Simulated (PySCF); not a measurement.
C5H7FOSi

Input file:

```
{"job": {"kind": "uv", "xc": "PBE0", "basis": "def2-SVPD", "nstates": 8, "ntriplets": 3}, "charge": 0, "multiplicity": 1}
C     -1.195103     2.555304    -0.765518
C     -0.485388     1.583935    -0.771590
Si     0.575266     0.069603    -0.761883
C      1.939170     0.166356     0.546382
C     -0.617025    -1.402179    -0.259471
F     -1.502892    -1.632944    -1.294672
C     -1.333915    -1.029154     0.972502
O     -0.835548    -0.980644     2.068164
H     -1.812926     3.407391    -0.757497
H      1.022906    -0.247126    -2.121874
H      2.513287     1.081991     0.445499
H      2.630812    -0.668459     0.466343
H      1.511978     0.146359     1.546323
H     -0.032102    -2.315345    -0.128902
H     -2.382936    -0.727099     0.794282
```

Launched as:

```sh
OMP_NUM_THREADS=1 python probes_run.py task.json out
```

Geometry: GFN2-xTB.

Theory: PBE0/def2-SVPD, SCF density, gas phase in PySCF 2.14.0.

What will maps of the electron density and electron localisation function show?

C–C (1.20 Å): ρ at the midpoint is about 2.7 e/Å³; the ELF peaks at about 0.85 between the atoms; a short, multiple covalent bond.
C–Si (1.85 Å): the density is about 0.93 e/Å³ at the midpoint; the ELF peaks at about 0.95 between the atoms; localised, covalent bonding.
C–H (1.05 Å): the density is about 2.1 e/Å³ at the midpoint; the ELF climbs to about 1 towards the hydrogen, as it does in any bond to H: a covalent bond by its length.

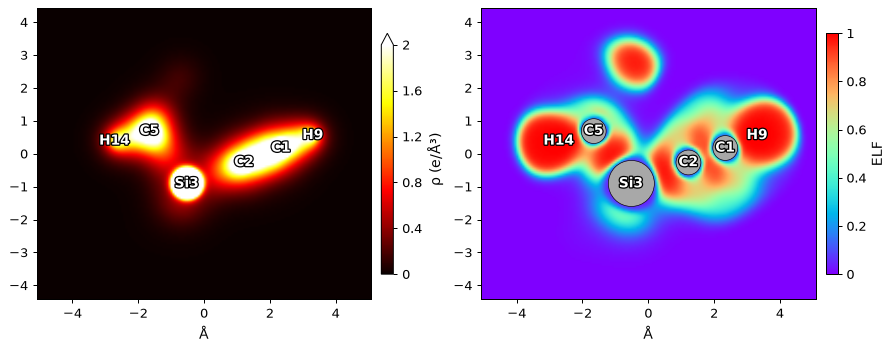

Computed electron density and electron localisation function on the plane of atoms C2, Si3 and C5, in this order. Grey discs cover the atomic cores in the ELF map. 

Cost: the TDDFT PBE0/def2-SVPD run behind this (15 atoms in its input) needed 52 s of wall time on one thread of Arm Neoverse V1, with a peak memory of 1 GiB. The host was shared with other jobs, which can slow a run.
